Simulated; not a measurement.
## MgO: single-point calculation

- system: MgO (Pm-3m, 2 atoms in the cell)
- method: DFT, PBE, plane waves, PAW, no spin polarisation

The structure was built on a prototype by a generator; it need not be a known phase. Figures and captions count atoms from 1; the log counts them from 0 in places.

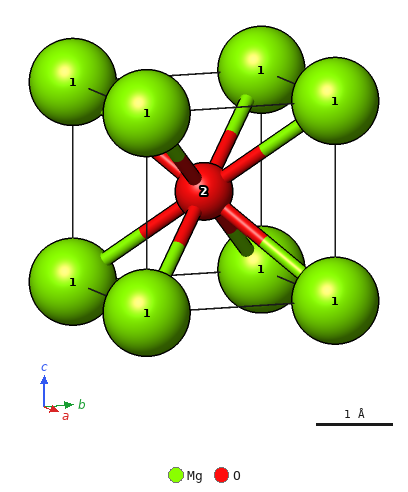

*The structure (ball-and-stick view of the cell of the calculation, seen slightly off an axis; atoms are numbered from 1 in the order of the input).*

### The input
```yaml
crystal:
  lattice:
    - [2.6857618666, 0.0, 0.0]
    - [0.0, 2.6857618666, 0.0]
    - [0.0, 0.0, 2.6857618666]
  atoms:
    - { symbol: Mg, position: [0.0, 0.0, 0.0] }
    - { symbol: O, position: [0.5, 0.5, 0.5] }
basis:
  ecutwfc: 420
kpoints:
  mp_grid: { grid: [4, 4, 4] }
hamiltonian:
  xc: pbe
scf:
  occupations: { method: fixed }
output:
  forces: true
  stress: true
  eigenvalues: true
  write_density: true
  write_potential: true
  elf: true
  volumetric_format: npy
```

Launch command:
```bash
dft run input.yaml --threads 1 --pin off --max-ram 2560MiB --backend cpu --events-out ev --progress --plain --runs-dir out
```

### The program's output
```
Engine: dft, x86_64-unknown-linux-gnu
Pseudopotentials: kind: paw
Pseudopotential: Mg, paw, valence charge 10, recommended cutoff 420 eV (normal), Mg.paw
Pseudopotential: O, paw, valence charge 6, recommended cutoff 420 eV (normal), O.paw
Functional definition: PBE
  parameter kappa = 0.804
  parameter beta = 0.06672455060314922
  exchange = pbe_x(kappa = kappa, mu = beta*pi^2/3)
  correlation = pbe_c(beta = beta)
Crystal: 2 atoms, lattice volume = 19.373 Å³
Basis set: ecut = 420 eV, 389 PW (Γ), exchange–correlation on 36×36×36 points (8 copies of the dense FFT grid, shifted against one another)
Bands: 12, of which v1, the nominal top of the filled ones, is band 8 counted from 1 (7 counted from 0)
Symmetry: 48 space group operations
Space group: Pm-3m (ITA 221), of the structure as read, at distance tolerance 2.7e-5 Å
k-points: 10 of 64
Non-local potential: Mg, projectors of the file, l = 0: 3, l = 1: 2, l = 2: 1
Non-local potential: O, projectors of the file, l = 0: 2, l = 1: 2, l = 2: 1
PAW form: soft (Blöchl's): semilocal exchange-correlation on the pseudo side does not see the compensation charge
PAW one-centre angular grid: Mg, 110 points (default); XC on 64 Gauss nodes
PAW one-centre angular grid: O, 110 points (default); XC on 64 Gauss nodes
Initial density: superposition of atomic densities (neutral atoms: chi_scale 0, normalization atom), corrected by the library's trained network
Initial wavefunctions: pseudopotential atomic-orbital guess
Functional: x = pbe(κ = 0.804, μ = 0.2195149727645171), c = pbe(β = 0.06672455060314922)
SCF iter   1: F=—  HF=-2492.588782 eV  |F-HF|=—  |Δ(HF+E_count)|=         —  Δρ=2.03e-3  dr2=6.99e-4  ethr=1.77e-3  ⟨swp⟩=4.4  Hψ=621  notcnv=0  defer=12
preconditioner: auto → none  [insulator: Δε(μ)=2.010 eV  Ē_g=17.012 eV  n_scr=6 (ndim 8)  ℏωp=23.9 eV  f_vac=0.000  ε∞_Penn≈3.0]
SCF iter   2: F=—  HF=-2492.588764 eV  |F-HF|=—  |Δ(HF+E_count)|=   1.82e-5  Δρ=2.06e-3  dr2=6.26e-4  ethr=4.37e-6  ⟨swp⟩=2.1  Hψ=261  notcnv=0  defer=15
SCF iter   3: F=—  HF=-2492.588628 eV  |F-HF|=—  |Δ(HF+E_count)|=   1.36e-4  Δρ=5.86e-4  dr2=4.42e-5  ethr=3.91e-6  ⟨swp⟩=2.0  Hψ=158  notcnv=0  defer=13
SCF iter   4: F=—  HF=-2492.588684 eV  |F-HF|=—  |Δ(HF+E_count)|=   5.62e-5  Δρ=4.17e-4  dr2=2.65e-5  ethr=2.76e-7  ⟨swp⟩=2.1  Hψ=188  notcnv=0  defer=15
SCF iter   5: F=—  HF=-2492.588677 eV  |F-HF|=—  |Δ(HF+E_count)|=   7.30e-6  Δρ=1.00e-4  dr2=1.50e-6  ethr=1.66e-7  ⟨swp⟩=2.0  Hψ=139  notcnv=0  defer=15
SCF iter   6: F=-2492.588676 eV  HF=-2492.588676 eV  |F-HF|=5.48e-8  |Δ(HF+E_count)|=   4.34e-7  Δρ=2.07e-5  dr2=6.25e-8  ethr=6.25e-10  ⟨swp⟩=8.5  Hψ=806  notcnv=0
SCF 1 converged in 6 iterations: F = -2492.588676 eV  dr2 = 6.25e-8
  greatest PAW one-centre occupation: 1.000 electrons in one spin orbital (limit 2), on the Mg atom at site 0 (counted from 0), in its partial waves of l = 0
```

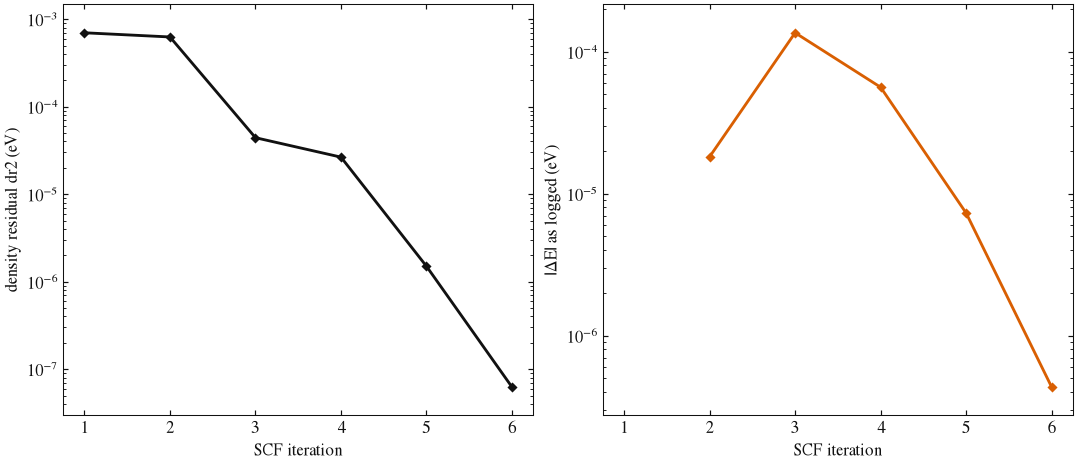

*Convergence of the self-consistent field: density residual dr2 and size of the energy change against the SCF iteration.*

The residual falls at every step.

```
SCF converged after 6 iterations
Free energy (F): -2492.588676 eV
Harris-Foulkes:  -2492.588676 eV  (|F-HF|=5.48e-8)
Internal energy: -2492.588676 eV  (E = F + TS)
E sigma→0 (E₀):  -2492.588676 eV
Fermi energy:    9.303795 eV
--- Per-component energies (eV) ---
  E_band       = -300.727199
  E_kinetic    = 253.453952
  E_local      = -1583.743007  (includes V_loc(G=0)·N_el)
  E_nonlocal   = 142.810052
  E_hartree    = 542.140797
  E_xc         = -104.510520
  E_vxc        = -133.892695  (∫ρ·V_xc dr)
  E_paw        = -450.346049  (= ΣΔE_a)
  E_vpaw       = -63.636724  (= ΣTr[D̂ρ^β])
  E_aug_tail   = 0.002478  (compensation charges beyond the density's cutoff)
  E_ewald      = -1292.396379
  E_smearing   = -0.000000  (= −TS)
  E_closure    = 0.000000  (closes the sum)
  Σ components = -2492.588676   (vs F -2492.588676, Δ=0.00e0)
--- Forces (eV/Å), atoms counted from 1 ---
  atom   1  Mg    -0.00000000    -0.00000000    -0.00000000
  atom   2  O      0.00000000    -0.00000000    -0.00000000
  max |Σ_I F_I| component: 1.25e-29 eV/Å
--- Stress (GPa, compression-positive) ---
       -3.853399       0.000000       0.000000
        0.000000      -3.853399       0.000000
        0.000000       0.000000      -3.853399
  P = ⅓ Tr σ = -3.8534 GPa (-38.534 kbar)
--- Band table (eV; the first three rows and the last of 10) ---
  k-point 0: bands = ["-65.6158", "-32.3170", "-32.3170", "-32.3170", "-8.8207", "8.3601", "8.3601", "8.3601", "11.2939", "19.6046", "19.6046", "28.6412"]
  k-point 1: bands = ["-65.6107", "-32.3708", "-32.3123", "-32.3123", "-8.3126", "5.2281", "8.5692", "8.5692", "13.6015", "19.7238", "20.8305", "27.7565"]
  k-point 2: bands = ["-65.6055", "-32.4243", "-32.3075", "-32.3075", "-7.7077", "3.1446", "8.7924", "8.7924", "15.8217", "18.1078", "23.4630", "26.3765"]
  k-point 9: bands = ["-65.5859", "-32.3944", "-32.3944", "-32.3944", "-6.2108", "5.9465", "5.9465", "5.9465", "16.5263", "16.5263", "16.5263", "24.4917"]
```

### Results in brief

```csv
quantity,value
outcome,converged
space group (tolerance 0.01 Å),Pm-3m (221)
electrons treated,16
free energy,−2492.5887 eV
Fermi energy,9.304 eV
gap on the k-point mesh,1.99 eV
pressure,−3.85 GPa
largest force (length of the vector),under 0.001 eV/Å
hardware,"1 thread of Intel Xeon (Granite Rapids), 192 GiB of memory available, shared host"
peak memory,0.27 GiB
```

Settings chosen away from the usual ones: volume x 1.03. These settings are looser than, or depart from, a standard set-up, so the numbers are not reference values for this system.

The PBE single point behind this (2 atoms in its input) needed 0.37 s on one thread of Intel Xeon 6975P-C (Granite Rapids). The machine was shared, and the program was a development build.
